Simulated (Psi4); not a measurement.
# Run report: CH₆ClNSi, interaction calculation (part 1 of 2)

CH₆ClNSi, SMILES N[Si]Cl.C, computed with SAPT0/aug-cc-pVDZ, RHF (Psi4 1.11).

The geometry comes from this level: GFN2-xTB.

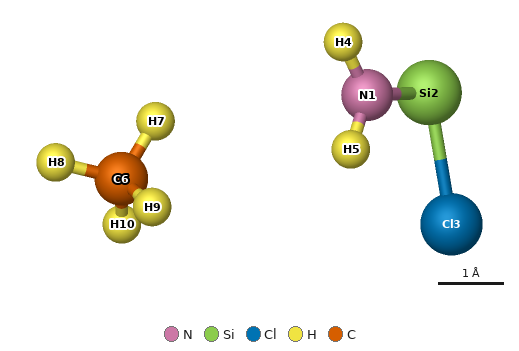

Fig. 1: The structure as given in the input (ball-and-stick view, seen at a tilt; atoms are numbered from 1 in the order of the input). Bond lengths as drawn: Cl–Si 2.09 Å, C–H 1.08 Å, H–N 1.01 Å and N–Si 1.71 Å.

The input (calc.inp):
```
memory 1.6 GB

molecule mol {
  0 1
  N     -1.194050    -0.180090     1.268140
  Si    -0.753530    -1.006440     2.693510
  Cl    -0.413800    -2.888390     1.855820
  H     -1.453720     0.791590     1.249890
  H     -1.226150    -0.605140     0.351380
  --
  0 1
  C      1.219490     0.941410    -1.795420
  H      0.923350     1.300930    -0.818400
  H      1.625170     1.761090    -2.374190
  H      0.360940     0.529890    -2.310680
  H      1.973200     0.173450    -1.681280
  units angstrom
  symmetry c1
  no_reorient
  no_com
}

set basis aug-cc-pVDZ
set scf_type df
set freeze_core true

e_tot, wfn = energy("sapt0", return_wfn=True)
```

Command:
```bash
psi4 calc.inp calc.out -n 1
```

The program's output:
```
Psi4 1.11 release

   => Loading Basis Set <=

    Name: AUG-CC-PVDZ
    Role: ORBITAL
    Keyword: BASIS

   => Loading Basis Set <=

    Name: AUG-CC-PVDZ
    Role: ORBITAL
    Keyword: BASIS

  //>>>>>>>>>>>>>>>>>>>>>>>>>>>>>>>>>>>//
  //              Dimer HF             //
  //<<<<<<<<<<<<<<<<<<<<<<<<<<<<<<<<<<<//

   => Loading Basis Set <=

    Name: AUG-CC-PVDZ
    Role: ORBITAL
    Keyword: BASIS

         ---------------------------------------------------------
                                   SCF
                              RHF Reference
                        1 Threads,   1525 MiB Core
         ---------------------------------------------------------

  ==> Geometry <==

    Molecular point group: c1
    Full point group: C1

    Geometry (in Angstrom), charge = 0, multiplicity = 1:

       Center              X                  Y                   Z               Mass
    ------------   -----------------  -----------------  -----------------  -----------------
         N           -1.194050000000    -0.180090000000     1.268140000000    14.003074004430
         SI          -0.753530000000    -1.006440000000     2.693510000000    27.976926534650
         CL          -0.413800000000    -2.888390000000     1.855820000000    34.968852682000
         H           -1.453720000000     0.791590000000     1.249890000000     1.007825032230
         H           -1.226150000000    -0.605140000000     0.351380000000     1.007825032230
         C            1.219490000000     0.941410000000    -1.795420000000    12.000000000000
         H            0.923350000000     1.300930000000    -0.818400000000     1.007825032230
         H            1.625170000000     1.761090000000    -2.374190000000     1.007825032230
         H            0.360940000000     0.529890000000    -2.310680000000     1.007825032230
         H            1.973200000000     0.173450000000    -1.681280000000     1.007825032230

  Running in c1 symmetry.

  Rotational constants: A =      0.16207  B =      0.02346  C =      0.02118 [cm^-1]
  Rotational constants: A =   4858.65932  B =    703.41541  C =    635.10549 [MHz]
  Nuclear repulsion =  187.551796198800361

  Charge       = 0
  Multiplicity = 1
  Electrons    = 50
  Nalpha       = 25
  Nbeta        = 25

  ==> Algorithm <==

  SCF Algorithm Type is DF.
  DIIS enabled.
  MOM disabled.
  Fractional occupation disabled.
  Guess Type is SAD.
  Energy threshold   = 1.00e-08
  Density threshold  = 1.00e-08
  Integral threshold = 1.00e-12

  ==> Primary Basis <==

  Basis Set: AUG-CC-PVDZ
    Blend: AUG-CC-PVDZ
    Number of shells: 70
    Number of basis functions: 154
    Number of Cartesian functions: 162
    Spherical Harmonics?: true
    Max angular momentum: 2

   => Loading Basis Set <=

    Name: (AUG-CC-PVDZ AUX)
    Role: JKFIT
    Keyword: DF_BASIS_SCF

  ==> Integral Setup <==

  DFHelper Memory: AOs need 0.114 GiB; user supplied 1.118 GiB.
  SCF_SUBTYPE=INCORE selected. In-core MEM_DF algorithm will be used.
  Using in-core AOs.

  ==> MemDFJK: Density-Fitted J/K Matrices <==

    J tasked:                   Yes
    K tasked:                   Yes
    wK tasked:                   No
    Memory [MiB]:              1144
    Algorithm:                 Core
    Schwarz Cutoff:           1E-12
    Mask sparsity (%):       2.1757
    Fitting Condition:        1E-10

   => Auxiliary Basis Set <=

  Basis Set: (AUG-CC-PVDZ AUX)
    Blend: AUG-CC-PVDZ-JKFIT
    Number of shells: 208
    Number of basis functions: 620
    Number of Cartesian functions: 712
    Spherical Harmonics?: true
    Max angular momentum: 3

  Minimum eigenvalue in the overlap matrix is 6.0326157625E-04.
  Reciprocal condition number of the overlap matrix is 5.9167324219E-05.
    Using symmetric orthogonalization.

  ==> Pre-Iterations <==

  SCF Guess: Superposition of Atomic Densities via on-the-fly atomic UHF (no occupation information).

   -------------------------
    Irrep   Nso     Nmo
   -------------------------
     A        154     154
   -------------------------
    Total     154     154
   -------------------------

  ==> Iterations <==

                           Total Energy        Delta E     RMS |[F,P]|

   @DF-RHF iter SAD:  -843.11802371792908   -8.43118e+02   0.00000e+00
   @DF-RHF iter   1:  -844.13629720420568   -1.01827e+00   3.82714e-03 ADIIS/DIIS
   @DF-RHF iter   2:  -844.26880280930538   -1.32506e-01   2.07309e-03 ADIIS/DIIS
   @DF-RHF iter   3:  -844.31506873596425   -4.62659e-02   3.31491e-04 ADIIS/DIIS
   @DF-RHF iter   4:  -844.31702878145973   -1.96005e-03   1.11697e-04 ADIIS/DIIS
   @DF-RHF iter   5:  -844.31726479644999   -2.36015e-04   1.74843e-05 DIIS
   @DF-RHF iter   6:  -844.31727386608213   -9.06963e-06   3.72961e-06 DIIS
   @DF-RHF iter   7:  -844.31727442211945   -5.56037e-07   1.21889e-06 DIIS
   @DF-RHF iter   8:  -844.31727449993127   -7.78118e-08   3.55120e-07 DIIS
   @DF-RHF iter   9:  -844.31727450567325   -5.74198e-09   9.19431e-08 DIIS
   @DF-RHF iter  10:  -844.31727450600908   -3.35831e-10   2.25187e-08 DIIS
   @DF-RHF iter  11:  -844.31727450602500   -1.59162e-11   7.87235e-09 DIIS
  Energy and wave function converged.

  ==> Post-Iterations <==

    Orbital Energies [Eh]
    ---------------------

    Doubly Occupied:

       1A   -104.816514     2A    -68.838067     3A    -15.578112
       4A    -11.217990     5A    -10.545188     6A     -8.012139
       7A     -8.009979     8A     -8.009712     9A     -6.178140
      10A     -4.280741    11A     -4.280020    12A     -4.278976
      13A     -1.170985    14A     -1.083440    15A     -0.952650
      16A     -0.704850    17A     -0.688845    18A     -0.552964
      19A     -0.552024    20A     -0.551122    21A     -0.548848
      22A     -0.482979    23A     -0.465351    24A     -0.433452
      25A     -0.353155

    Virtual:

      26A      0.031169    27A      0.038485    28A      0.046354
      29A      0.052408    30A      0.059091    31A      0.066602
      32A      0.071252    33A      0.084143    34A      0.085013
      35A      0.107320    36A      0.113211    37A      0.138071
      38A      0.142707    39A      0.149590    40A      0.155155
      41A      0.157376    42A      0.170216    43A      0.182342
      44A      0.190177    45A      0.198601    46A      0.214529
      47A      0.220434    48A      0.226450    49A      0.249172
      50A      0.271649    51A      0.275992    52A      0.289142
      53A      0.292762    54A      0.299346    55A      0.312178
      56A      0.316536    57A      0.341151    58A      0.350036
      59A      0.374832    60A      0.393147    61A      0.405218
      62A      0.412279    63A      0.423788    64A      0.432633
      65A      0.446354    66A      0.452142    67A      0.458803
      68A      0.476350    69A      0.495413    70A      0.495814
      71A      0.515817    72A      0.528277    73A      0.529970
      74A      0.538207    75A      0.551622    76A      0.557842
      77A      0.577830    78A      0.595128    79A      0.595354
      80A      0.606441    81A      0.620712    82A      0.631234
      83A      0.644935    84A      0.649475    85A      0.658658
      86A      0.673062    87A      0.677974    88A      0.691455
      89A      0.720334    90A      0.724680    91A      0.752103
      92A      0.758952    93A      0.771268    94A      0.779931
      95A      0.781944    96A      0.818392    97A      0.843325
      98A      0.920768    99A      0.936762   100A      0.975358
     101A      0.981818   102A      0.986557   103A      1.014022
     104A      1.030015   105A      1.058072   106A      1.081520
     107A      1.096630   108A      1.152671   109A      1.177600
     110A      1.260050   111A      1.334409   112A      1.348708
     113A      1.351519   114A      1.391527   115A      1.406932
     116A      1.430645   117A      1.461721   118A      1.483100
     119A      1.507809   120A      1.546699   121A      1.594858
     122A      1.694877   123A      1.744845   124A      1.754956
     125A      1.894350   126A      1.904320   127A      1.916471
     128A      1.935083   129A      2.011827   130A      2.077768
     131A      2.087754   132A      2.096101   133A      2.220434
     134A      2.230738   135A      2.234895   136A      2.249032
     137A      2.289351   138A      2.304462   139A      2.315653
     140A      2.353141   141A      2.375254   142A      2.457155
     143A      2.548068   144A      2.646126   145A      2.654273
     146A      2.665841   147A      2.786123   148A      2.857286
     149A      2.915348   150A      2.948117   151A      2.967649
     152A      2.992128   153A      3.314155   154A      3.490859

    Final Occupation by Irrep:
              A
    DOCC [    25 ]
    NA   [    25 ]
    NB   [    25 ]

  @DF-RHF Final Energy:  -844.31727450602500

   => Energetics <=

    Nuclear Repulsion Energy =            187.5517961988003606
    One-Electron Energy =               -1538.5656509793755049
    Two-Electron Energy =                 506.6965802745502288
    Total Energy =                       -844.3172745060250008

Computation Completed

Properties will be evaluated at   0.000000,   0.000000,   0.000000 [a0]

Properties computed using the SCF density matrix

 Multipole Moments:

 ------------------------------------------------------------------------------------
     Multipole            Electronic (a.u.)      Nuclear  (a.u.)        Total (a.u.)
 ------------------------------------------------------------------------------------

 L = 1.  Multiply by 2.5417464519 to convert [e a0] to [Debye]
 Dipole X            :         30.7607032          -31.0342919           -0.2735887
 Dipole Y            :        104.5425152         -103.6574306            0.8850846
 Dipole Z            :       -117.2234706          116.7458816           -0.4775890
 Magnitude           :                                                    1.0422652

 ------------------------------------------------------------------------------------

	total time  =          2 seconds =       0.03 minutes

  //>>>>>>>>>>>>>>>>>>>>>>>>>>>>>>>>>>>//
  //            Monomer A HF           //
  //<<<<<<<<<<<<<<<<<<<<<<<<<<<<<<<<<<<//

  ==> Geometry <==

    Molecular point group: c1
    Full point group: C1

    Geometry (in Angstrom), charge = 0, multiplicity = 1:

       Center              X                  Y                   Z               Mass
    ------------   -----------------  -----------------  -----------------  -----------------
         N           -1.194050000000    -0.180090000000     1.268140000000    14.003074004430
         SI          -0.753530000000    -1.006440000000     2.693510000000    27.976926534650
         CL          -0.413800000000    -2.888390000000     1.855820000000    34.968852682000
         H           -1.453720000000     0.791590000000     1.249890000000     1.007825032230
         H           -1.226150000000    -0.605140000000     0.351380000000     1.007825032230
      Gh(C)           1.219490000000     0.941410000000    -1.795420000000    12.000000000000
      Gh(H)           0.923350000000     1.300930000000    -0.818400000000     1.007825032230
      Gh(H)           1.625170000000     1.761090000000    -2.374190000000     1.007825032230
      Gh(H)           0.360940000000     0.529890000000    -2.310680000000     1.007825032230
      Gh(H)           1.973200000000     0.173450000000    -1.681280000000     1.007825032230

  Running in c1 symmetry.

  Rotational constants: A =      0.16207  B =      0.02346  C =      0.02118 [cm^-1]
  Rotational constants: A =   4858.65932  B =    703.41541  C =    635.10549 [MHz]
  Nuclear repulsion =  131.875598727701316

  Charge       = 0
  Multiplicity = 1
  Electrons    = 40
  Nalpha       = 20
  Nbeta        = 20

  ==> Iterations <==

                           Total Energy        Delta E     RMS |[F,P]|

   @DF-RHF iter SAD:  -803.45983983806047   -8.03460e+02   0.00000e+00
   @DF-RHF iter   1:  -804.01160343905519   -5.51764e-01   3.05757e-03 ADIIS/DIIS
   @DF-RHF iter   2:  -804.08030373737381   -6.87003e-02   1.87442e-03 ADIIS/DIIS
   @DF-RHF iter   3:  -804.11696482532000   -3.66611e-02   2.08928e-04 ADIIS/DIIS
   @DF-RHF iter   4:  -804.11788995216978   -9.25127e-04   5.21827e-05 DIIS
   @DF-RHF iter   5:  -804.11794679008415   -5.68379e-05   1.23715e-05 DIIS
   @DF-RHF iter   6:  -804.11795177497390   -4.98489e-06   3.62343e-06 DIIS
   @DF-RHF iter   7:  -804.11795230566440   -5.30690e-07   1.14141e-06 DIIS
   @DF-RHF iter   8:  -804.11795237215222   -6.64878e-08   2.98338e-07 DIIS
   @DF-RHF iter   9:  -804.11795237598346   -3.83125e-09   7.81040e-08 DIIS
   @DF-RHF iter  10:  -804.11795237622732   -2.43858e-10   1.99745e-08 DIIS
   @DF-RHF iter  11:  -804.11795237624449   -1.71667e-11   6.00148e-09 DIIS
  Energy and wave function converged.

  ==> Post-Iterations <==

    Final Occupation by Irrep:
              A
    DOCC [    20 ]
    NA   [    20 ]
    NB   [    20 ]

  @DF-RHF Final Energy:  -804.11795237624449

   => Energetics <=

    Nuclear Repulsion Energy =            131.8755987277013162
    One-Electron Energy =               -1374.4520499627756180
    Two-Electron Energy =                 438.4584988588297847
    Total Energy =                       -804.1179523762444887

Computation Completed

Properties will be evaluated at   0.000000,   0.000000,   0.000000 [a0]

Properties computed using the SCF density matrix

 Multipole Moments:
```

The Psi4 run behind this (10 atoms in its input) took 7.8 s of wall time on one thread of AMD EPYC 9B45 (Zen 5). The host was shared with other jobs.
